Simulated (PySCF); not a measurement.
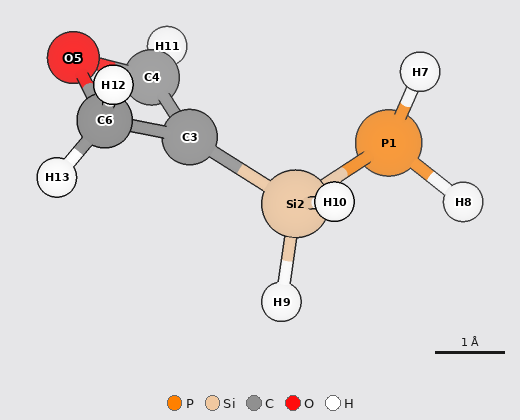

**Figure 1.** The structure (ball-and-stick view, seen at a tilt; atoms are numbered from 1 in the order of the input). Bond lengths as drawn: C–C 1.35 to 1.52 Å, C–H 1.09 to 1.10 Å, C–O 1.36 to 1.45 Å, C–Si 1.84 Å, H–P 1.43 Å, H–Si 1.50 Å and P–Si 2.27 Å.

## Two runs on C₃H₇OPSi

System: C₃H₇OPSi.
Method of run A: TDDFT PBE0/def2-SVPD, vertical, gas phase, core orbitals frozen in the response (PySCF 2.14.0).

The geometry comes from this level: PBE0-D3(BJ)/def2-SVP. Text and figures count atoms from 1; the logs count them from 0 in places.

## The input, run A
```
{"job": {"kind": "uv", "xc": "PBE0", "basis": "def2-SVPD", "ip": true}, "charge": 0, "multiplicity": 1}
P      2.534440     0.627404    -0.570275
Si     0.979116    -0.855079     0.148724
C     -0.653603    -0.053481    -0.141499
C     -1.105766     1.003728    -0.854154
O     -2.428094     0.954245    -0.547811
C     -2.104909    -0.205873     0.266186
H      2.533342     1.373821     0.647778
H      3.645161    -0.185661    -0.187168
H      1.156442    -2.109867    -0.650067
H      1.127522    -1.225330     1.591851
H     -0.709088     1.773408    -1.523101
H     -2.350678    -0.018311     1.322786
H     -2.636786    -1.095803    -0.104156
```

The first line tells a small driver script what to run in PySCF; the rest is the geometry in Å.

Command:
```bash
OMP_NUM_THREADS=1 python <driver script> task.json out
```

Hardware: 1 CPU thread, shared host.

## Output (run A)
```
coarse grid: 11936 points
cycle   1  E = -823.5793714082  dE =  6.660e-01  |g| = 4.956e-01  |ddm| = 4.495e+00
cycle   2  E = -823.5186742364  dE =  6.070e-02  |g| = 7.569e-01  |ddm| = 1.257e+00
cycle   3  E = -823.6298365535  dE = -1.112e-01  |g| = 1.018e-01  |ddm| = 6.986e-01
cycle   4  E = -823.6312761049  dE = -1.440e-03  |g| = 5.768e-02  |ddm| = 1.755e-01
cycle   5  E = -823.6320738350  dE = -7.977e-04  |g| = 1.292e-02  |ddm| = 8.121e-02
cycle   6  E = -823.6321147055  dE = -4.087e-05  |g| = 4.390e-03  |ddm| = 2.634e-02
cycle   7  E = -823.6321200480  dE = -5.343e-06  |g| = 4.898e-04  |ddm| = 7.781e-03
final grid: 106288 points
cycle   8  E = -823.7385341620  dE = -1.052e-05  |g| = 1.024e-02  |ddm| = 9.426e-02
cycle   9  E = -823.7384918521  dE =  4.231e-05  |g| = 1.793e-02  |ddm| = 2.674e-02
cycle  10  E = -823.7385548168  dE = -6.296e-05  |g| = 2.002e-03  |ddm| = 1.680e-02
cycle  11  E = -823.7385558552  dE = -1.038e-06  |g| = 2.554e-04  |ddm| = 2.884e-03
cycle  12  E = -823.7385558688  dE = -1.352e-08  |g| = 1.155e-04  |ddm| = 5.126e-04
cycle  13  E = -823.7385558723  dE = -3.488e-09  |g| = 2.098e-05  |ddm| = 2.018e-04
cycle  14  E = -823.7385558724  dE = -1.094e-10  |g| = 5.798e-06  |ddm| = 4.881e-05
converged SCF energy = -823.7385558724

Static polarisability (au): isotropic 93.638, principal 72.526 95.644 112.744

Singlet excitations
state   eV       nm        f      main configurations
  1   5.8081    213.5   0.10504   H->L 0.67, H->L+1 0.20, H->L+2 0.10
  2   6.0380    205.3   0.05312   H->L+1 0.73, H->L 0.14
  3   6.1374    202.0   0.01907   H->L+2 0.51, H-1->L 0.38
  4   6.2354    198.8   0.07141   H-1->L 0.48, H->L+2 0.22, H->L+3 0.10
  5   6.3095    196.5   0.01810   H->L+3 0.77, H->L+2 0.10
  6   6.5365    189.7   0.02031   H->L+4 0.52, H-1->L+3 0.21, H-1->L+2 0.21
  7   6.5926    188.1   0.01603   H-1->L+2 0.51, H->L+4 0.32
  8   6.6117    187.5   0.03511   H-1->L+3 0.43, H-1->L+1 0.27, H-1->L+2 0.13
  9   6.7807    182.8   0.17528   H-1->L+1 0.58, H-1->L+3 0.19, H-1->L+2 0.12
 10   7.0286    176.4   0.00580   H->L+5 0.87

Triplet excitations (Tamm-Dancoff, eV): 3.7765 5.4520 5.6215 5.8455
Vertical ionisation energy (delta-SCF) = 8.8015 eV
```

For run B the input was changed thus:
```diff
-"basis": "def2-SVPD"
-"ip": true
+"basis": "6-31G*"
```

How does run B compare with run A?

The total energy of run B is 174.0 kcal/mol lower, which measures the change of settings and not a stability. The HOMO goes from −6.91 to −6.61 eV. The LUMO goes from −0.34 to 0.01 eV. The dipole moment goes from 1.07 to 1.28 D. The strongest computed line goes from 6.78 to 6.28 eV (the strongest in each run, whichever transition that is). Diffuse functions give room to the loosely bound empty orbitals, which lowers the LUMO. The number of SCF iterations is the same. The basis functions go from 187 to 106.

## Output (run B)
```
coarse grid: 11936 points
cycle   1  E = -824.0228023114  dE =  7.217e-01  |g| = 5.260e-01  |ddm| = 3.393e+00
cycle   2  E = -823.9601497490  dE =  6.265e-02  |g| = 7.843e-01  |ddm| = 1.050e+00
cycle   3  E = -824.0804130930  dE = -1.203e-01  |g| = 1.114e-01  |ddm| = 6.295e-01
cycle   4  E = -824.0825443462  dE = -2.131e-03  |g| = 5.435e-02  |ddm| = 1.412e-01
cycle   5  E = -824.0832399068  dE = -6.956e-04  |g| = 1.438e-02  |ddm| = 5.570e-02
cycle   6  E = -824.0832938574  dE = -5.395e-05  |g| = 3.942e-03  |ddm| = 1.872e-02
cycle   7  E = -824.0832980504  dE = -4.193e-06  |g| = 5.191e-04  |ddm| = 4.699e-03
final grid: 106288 points
cycle   8  E = -824.0158727818  dE = -5.270e-06  |g| = 9.844e-03  |ddm| = 2.156e-02
cycle   9  E = -824.0158379478  dE =  3.483e-05  |g| = 1.657e-02  |ddm| = 1.939e-02
cycle  10  E = -824.0158931326  dE = -5.518e-05  |g| = 2.011e-03  |ddm| = 1.226e-02
cycle  11  E = -824.0158941887  dE = -1.056e-06  |g| = 2.605e-04  |ddm| = 2.115e-03
cycle  12  E = -824.0158942043  dE = -1.567e-08  |g| = 1.055e-04  |ddm| = 3.546e-04
cycle  13  E = -824.0158942072  dE = -2.834e-09  |g| = 1.787e-05  |ddm| = 1.138e-04
cycle  14  E = -824.0158942073  dE = -8.072e-11  |g| = 6.158e-06  |ddm| = 2.677e-05
converged SCF energy = -824.0158942073

Static polarisability (au): isotropic 78.195, principal 57.036 81.655 95.894

Singlet excitations
state   eV       nm        f      main configurations
  1   5.8046    213.6   0.08385   H->L 0.68, H->L+1 0.28
  2   6.2768    197.5   0.13604   H->L+1 0.61, H->L 0.23, H-1->L 0.12
  3   6.3955    193.9   0.00361   H->L+2 0.84
  4   6.5173    190.2   0.07827   H-1->L 0.75
  5   6.8406    181.2   0.04789   H-1->L+1 0.33, H-1->L+2 0.31, H->L+3 0.28
  6   6.8697    180.5   0.03197   H->L+3 0.54, H-1->L+1 0.16, H->L+4 0.10
  7   7.0999    174.6   0.09939   H-1->L+2 0.44, H-1->L+1 0.26, H->L+4 0.11
  8   7.1680    173.0   0.04659   H->L+4 0.68, H-1->L+1 0.09
  9   7.3388    168.9   0.01566   H-2->L 0.77, H-3->L 0.08
 10   7.6747    161.5   0.02589   H-1->L+3 0.84

Triplet excitations (Tamm-Dancoff, eV): 3.7897 5.5851 5.7326 5.8734
```

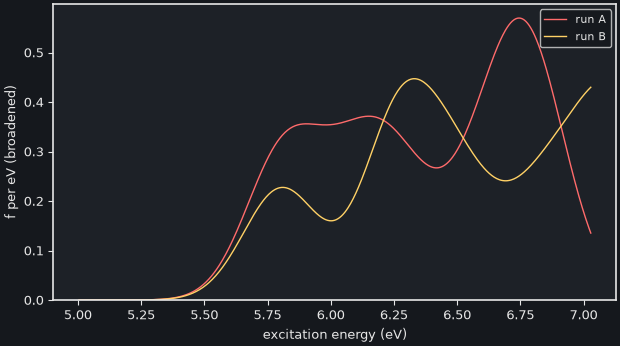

**Figure 2.** Absorption of the two runs from their computed states, each broadened by a Gaussian of 0.35 eV full width; the range ends where the shorter list of states ends.

## The two runs side by side

```csv
quantity,run A,run B
outcome,converged,converged
total energy (hartree),−823.738556,−824.015894
HOMO (eV),−6.91,−6.61
LUMO (eV),−0.34,0.01
dipole moment (D),1.07,1.28
lowest excitation (eV),5.81,5.80
SCF iterations,14,14
strongest computed line (eV),6.78,6.28
basis functions,187,106
wall time (shared host),86 s,13 s
```

Hardware used for the timed runs behind this: one thread of Arm Neoverse V1. The machines were shared with other jobs.
